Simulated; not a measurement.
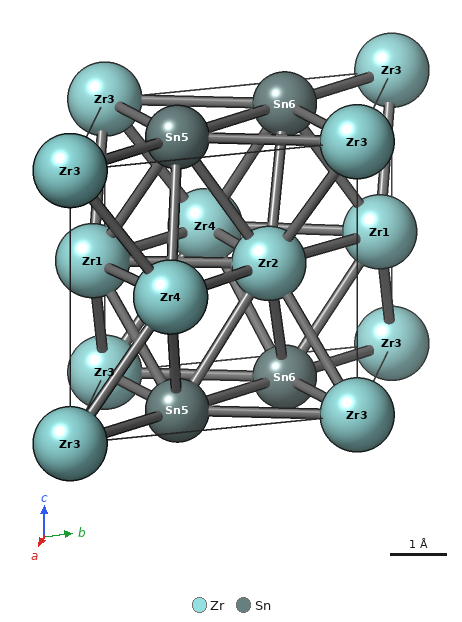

The input geometry (ball-and-stick view of the cell of the calculation, seen at an oblique angle; atoms are numbered from 1 in the order of the input).

## Single-point calculation of Zr$_{2}$Sn

Zr$_{2}$Sn (P-62m, 6 atoms in the cell), computed with DFT PBE, scalar-relativistic, plane waves, PAW, no spin polarisation.

The structure was made by swapping elements on the sites of another compound; it need not be a known phase. It belongs to a series of runs on one base structure; here: the structure that the rattled cuprite type (Pn-3m, No. 224) fell into. Figures and captions count atoms from 1; the log counts them from 0 in places.

Input:
```yaml
crystal:
  lattice:
    - [5.5997325906, 0.0, 0.0]
    - [-2.7998662953, 4.8495106779, 0.0]
    - [0.0, 0.0, 5.0149280506]
  atoms:
    - { symbol: Zr, position: [0.3499871468, 0.0, 0.5] }
    - { symbol: Zr, position: [0.6500128532, 0.6500128532, 0.5] }
    - { symbol: Zr, position: [0.0, 0.0, 0.0] }
    - { symbol: Zr, position: [0.0, 0.3499871468, 0.5] }
    - { symbol: Sn, position: [0.6666666667, 0.3333333333, 0.0] }
    - { symbol: Sn, position: [0.3333333333, 0.6666666667, 0.0] }
basis:
  ecutwfc: 420
kpoints:
  mp_grid: { grid: [6, 6, 4] }
hamiltonian:
  xc: pbe
scf:
  occupations: { method: gaussian, width: 0.1 }
  lower_state_search: "off"
output:
  forces: true
  stress: true
  eigenvalues: true
```

Machine: 1 thread of Intel Xeon (Granite Rapids), 176 GiB of memory available, shared host.

Run as:
```bash
dft run input.yaml --threads 1 --pin off --max-ram 2560MiB --backend cpu --events-out ev --progress --plain --runs-dir out
```

Log:
```
Engine: dft, x86_64-unknown-linux-gnu
Pseudopotentials: kind: paw
Pseudopotential: Zr, paw, valence charge 12, recommended cutoff 420 eV (normal), Zr.paw
Pseudopotential: Sn, paw, valence charge 14, recommended cutoff 420 eV (normal), Sn.paw
Functional definition: PBE
  parameter kappa = 0.804
  parameter beta = 0.06672455060314922
  exchange = pbe_x(kappa = kappa, mu = beta*pi^2/3)
  correlation = pbe_c(beta = beta)
Crystal: 6 atoms, lattice volume = 136.185 Å³
Basis set: ecut = 420 eV, 2693 PW (Γ), exchange–correlation on 80×80×72 points (8 copies of the dense FFT grid, shifted against one another)
Bands: 46, of which v1, the nominal top of the filled ones, is band 38 counted from 1 (37 counted from 0)
Symmetry: 12 space group operations
Space group: P-62m (ITA 189), of the structure as read, at distance tolerance 5.1e-5 Å
k-points: 21 of 144 (time reversal used)
Non-local potential: Zr, projectors of the file, l = 0: 3, l = 1: 2, l = 2: 2, l = 3: 2
Non-local potential: Sn, projectors of the file, l = 0: 2, l = 1: 2, l = 2: 2, l = 3: 2
PAW form: soft (Blöchl's): semilocal exchange-correlation on the pseudo side does not see the compensation charge
PAW one-centre angular grid: Zr, 590 points (default); XC on 64 Gauss nodes
PAW one-centre angular grid: Sn, 590 points (default); XC on 64 Gauss nodes
Initial density: superposition of atomic densities (neutral atoms: chi_scale 0, normalization atom), corrected by the library's trained network
Initial wavefunctions: pseudopotential atomic-orbital guess
Functional: x = pbe(κ = 0.804, μ = 0.2195149727645171), c = pbe(β = 0.06672455060314922)
SCF iter   1: F=—  HF=-28785.724464 eV  |F-HF|=—  |Δ(HF+E_count)|=         —  Δρ=4.72e-3  dr2=3.23e-2  ethr=1.77e-3  ⟨swp⟩=6.2  Hψ=3851  notcnv=0
preconditioner: auto → Kerker (q_TF=auto, 2.476 Å⁻¹)  [metal: Δε(μ)=0.031 eV  Ē_g=4.268 eV  σ=0.100 eV  W_gap=0.17  n_scr=26 (ndim 8)  ℏωp=15.6 eV  f_vac=0.000  D(μ)=6.88/eV (n_scr^D=70)]
SCF iter   2: F=—  HF=-28785.722254 eV  |F-HF|=—  |Δ(HF+E_count)|=   2.21e-3  Δρ=2.78e-3  dr2=1.00e-2  ethr=4.26e-5  ⟨swp⟩=1.6  Hψ=1177  notcnv=0
SCF iter   3: F=—  HF=-28785.721413 eV  |F-HF|=—  |Δ(HF+E_count)|=   8.41e-4  Δρ=9.87e-4  dr2=2.83e-3  ethr=1.32e-5  ⟨swp⟩=2.0  Hψ=1122  notcnv=0
SCF iter   4: F=—  HF=-28785.721086 eV  |F-HF|=—  |Δ(HF+E_count)|=   3.26e-4  Δρ=2.02e-4  dr2=4.08e-5  ethr=3.73e-6  ⟨swp⟩=2.0  Hψ=1080  notcnv=0
SCF iter   5: F=—  HF=-28785.721072 eV  |F-HF|=—  |Δ(HF+E_count)|=   1.45e-5  Δρ=4.39e-5  dr2=1.71e-6  ethr=5.37e-8  ⟨swp⟩=2.3  Hψ=1781  notcnv=0
SCF iter   6: F=—  HF=-28785.721072 eV  |F-HF|=—  |Δ(HF+E_count)|=   6.78e-8  Δρ=1.10e-5  dr2=1.30e-7  ethr=2.25e-9  ⟨swp⟩=2.0  Hψ=1400  notcnv=0
SCF iter   7: F=-28785.721072 eV  HF=-28785.721072 eV  |F-HF|=1.11e-9  |Δ(HF+E_count)|=   3.25e-9  Δρ=2.88e-6  dr2=1.07e-8  ethr=1.32e-10  ⟨swp⟩=8.9  Hψ=3514  notcnv=0
SCF 1 converged in 7 iterations: F = -28785.721072 eV  dr2 = 1.07e-8
  greatest PAW one-centre occupation: 0.996 electrons in one spin orbital (limit 2), on the Zr atom at site 2 (counted from 0), in its partial waves of l = 0
```

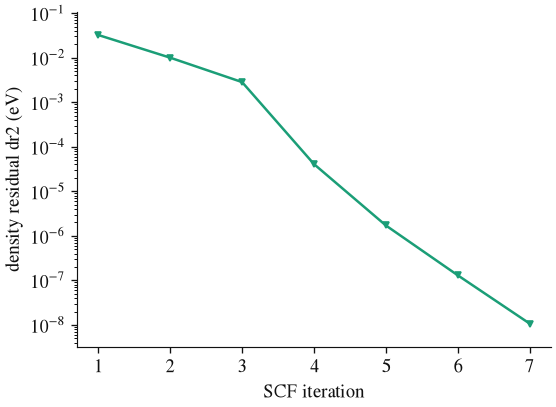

Convergence of the self-consistent field: density residual dr2 against the SCF iteration. The residual falls at every step.

```
SCF converged after 7 iterations
Free energy (F): -28785.721072 eV
Harris-Foulkes:  -28785.721072 eV  (|F-HF|=1.11e-9)
Internal energy: -28785.687039 eV  (E = F + TS)
E sigma→0 (E₀):  -28785.704055 eV
Entropy (-TS):   -0.034033 eV (-5.672 meV/atom)
Fermi energy:    14.054589 eV
--- Per-component energies (eV) ---
  E_band       = -455.059871
  E_kinetic    = 1708.354799
  E_local      = -3919.031500  (includes V_loc(G=0)·N_el)
  E_nonlocal   = 258.004947
  E_hartree    = 1747.576720
  E_xc         = -1411.933018
  E_vxc        = -956.799122  (∫ρ·V_xc dr)
  E_paw        = -20094.217173  (= ΣΔE_a)
  E_vpaw       = -1040.745259  (= ΣTr[D̂ρ^β])
  E_aug_tail   = 0.000100  (compensation charges beyond the density's cutoff)
  E_ewald      = -7074.441912
  E_smearing   = -0.034033  (= −TS)
  E_closure    = 0.000000  (closes the sum)
  Σ components = -28785.721072   (vs F -28785.721072, Δ=0.00e0)
--- Forces (eV/Å), atoms counted from 1 ---
  atom   1  Zr     0.04380871     0.00000000     0.00000000
  atom   2  Zr    -0.02190435    -0.03793945     0.00000000
  atom   3  Zr    -0.00000000     0.00000000     0.00000000
  atom   4  Zr    -0.02190435     0.03793945     0.00000000
  atom   5  Sn    -0.00000000     0.00000000     0.00000000
  atom   6  Sn     0.00000000     0.00000000     0.00000000
  max |Σ_I F_I| component: 1.72e-16 eV/Å
--- Stress (GPa, compression-positive) ---
        0.475093       0.000000       0.000000
        0.000000       0.475093       0.000000
        0.000000       0.000000      -0.512049
  P = ⅓ Tr σ = 0.1460 GPa (1.460 kbar)
--- Band table (eV; the first three rows and the last of 21) ---
  k-point 0: bands = ["-34.8001", "-34.7124", "-34.6554", "-34.6554", "-13.0872", "-13.0352", "-12.9892", "-12.9892", "-12.7907", "-12.7737", "-12.7737", "-12.7643", "-12.7643", "-12.5241", "-12.4032", "-12.4032", "-7.0521", "-7.0521", "-7.0096", "-6.9976", "-6.9976", "-6.9808", "-6.9808", "-6.9510", "-6.9510", "-6.9103", "4.4269", "8.9498", "10.3903", "10.3903", "10.8358", "11.9093", "11.9171", "12.8551", "12.8551", "12.9254", "13.0094", "13.0094", "14.9192", "15.0617", "15.0617", "15.3323", "15.8982", "15.8982", "16.4402", "16.4402"]
  k-point 1: bands = ["-34.7873", "-34.7253", "-34.6554", "-34.6554", "-13.0578", "-13.0320", "-12.9902", "-12.9902", "-12.8652", "-12.8652", "-12.8304", "-12.6690", "-12.6690", "-12.5213", "-12.4053", "-12.4053", "-7.0520", "-7.0520", "-7.0075", "-7.0011", "-7.0011", "-6.9792", "-6.9792", "-6.9521", "-6.9521", "-6.9157", "4.7336", "8.6652", "9.7947", "10.5513", "10.5513", "12.3188", "12.4448", "12.9610", "12.9610", "13.0478", "13.1319", "13.1319", "14.3983", "15.0212", "15.0212", "15.2786", "15.2786", "15.8535", "16.6330", "16.7854"]
  k-point 2: bands = ["-34.7572", "-34.7554", "-34.6554", "-34.6554", "-13.0287", "-13.0001", "-12.9895", "-12.9895", "-12.9065", "-12.9065", "-12.9026", "-12.6253", "-12.6253", "-12.5143", "-12.4076", "-12.4076", "-7.0517", "-7.0517", "-7.0057", "-7.0057", "-7.0054", "-6.9782", "-6.9782", "-6.9518", "-6.9518", "-6.9211", "5.1176", "8.4371", "8.9633", "10.7100", "10.7100", "12.6237", "12.9460", "13.0127", "13.1980", "13.1980", "13.3661", "13.3661", "13.9325", "14.4387", "14.4387", "15.1967", "15.1967", "16.2694", "16.2694", "16.3229"]
  k-point 20: bands = ["-34.7554", "-34.6980", "-34.6980", "-34.6727", "-13.0573", "-13.0219", "-13.0219", "-12.9885", "-12.9885", "-12.7860", "-12.6512", "-12.6512", "-12.5454", "-12.5382", "-12.5267", "-12.5267", "-7.1086", "-7.0484", "-7.0484", "-7.0145", "-6.9795", "-6.9795", "-6.9428", "-6.9301", "-6.9301", "-6.9271", "6.3806", "6.3806", "9.8884", "10.5396", "10.5396", "12.2356", "12.7580", "12.7580", "12.8956", "12.8956", "13.0654", "14.3653", "14.3653", "14.4928", "15.3473", "15.4722", "15.6164", "15.6164", "16.6019", "16.6019"]
```

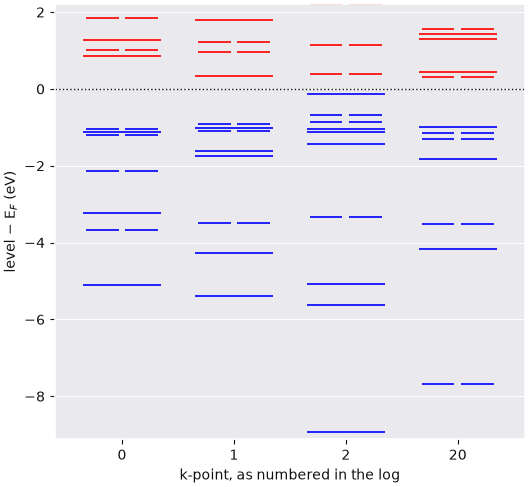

Kohn–Sham levels near the Fermi level (dotted) at the few k-points that the log prints; levels within 0.02 eV of each other stand side by side. The system is metallic on the full mesh.

Summary:

| quantity | value |
| --- | --- |
| outcome | converged |
| space group (tolerance 0.01 Å) | P-62m (189) |
| electrons treated | 76 |
| free energy | −28785.7211 eV |
| Fermi energy | 14.055 eV |
| gap on the k-point mesh | none (metallic) |
| pressure | 0.15 GPa |
| largest force (length of the vector) | 0.044 eV/Å |
| wall time | 5.7 s |
| peak memory | 0.43 GiB |
